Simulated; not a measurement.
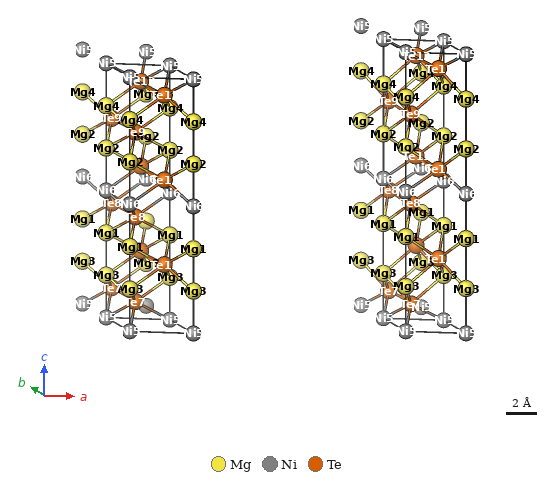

Two geometries of solid Mg2NiTe3 (a generated structure, set up in P6_3/mmc) (coarse preliminary run), drawn at one scale. One is the start of a relaxation, the other its converged end. Style: ball-and-stick. Shown: the cell of the calculation, repeated 1 × 2 × 1 with one cell outlined, slightly off an axis.

All numbers below come from DFT PBE, scalar-relativistic, plane waves, PAW. Settings: plane-wave cutoff 420 eV; k-point mesh 6 × 6 × 1; occupations gaussian; smearing width 0.1 eV; collinear spin; cell and atoms relaxed; force threshold 0.04 eV/Å; at most 70 steps.

Which of the two is the end point?

The right one is the relaxed one. The largest moves relative to the cell, 0.27 Å, are those of Te7, Te8, Te11 and Te12. Te7 goes along −c. Largest moves by element: Te 0.27 Å, Mg 0.12 Å. Ni stays in place. Cell: a = b 4.381 → 4.145 Å (−5.4 %), c 17.781 → 19.533 Å (+9.9 %). Volume −1.7 %. Some distances before and after: Ni5–Te12 2.931 → 2.753 Å, Mg1–Te8 2.931 → 2.981 Å, Mg1–Te10 2.931 → 2.961 Å. Bond angles that change, for instance: Mg1–Te10–Mg3 60.7° → 72.2°, Mg3–Te7–Mg3 96.7° → 88.1°, Te11–Mg2–Te11 96.7° → 88.1°. The space group stays P6_3/mmc (No. 194). The energy falls by 92.8 meV per atom in 5 accepted moves (6 points after the start). Largest force component: 1 eV/Å at the start, 0.014 eV/Å at the end. The pressure goes from −0.43 to −0.14 GPa. At 1 point the geometry stayed and the basis and grid were re-selected for the new cell (energy shift of 0.1 meV per atom at most each time).

Cost: the PBE cell relaxation behind this (12 atoms in its input) took 2.4 min on one thread of Intel Xeon 6975P-C (Granite Rapids), with a peak memory of 0.88 GiB. Launch command: `dft run input.yaml --threads 1 --pin off --max-ram 2560MiB --backend cpu --events-out ev --progress --plain --runs-dir out`. The host was shared, so the time is rough. The program was a development build.
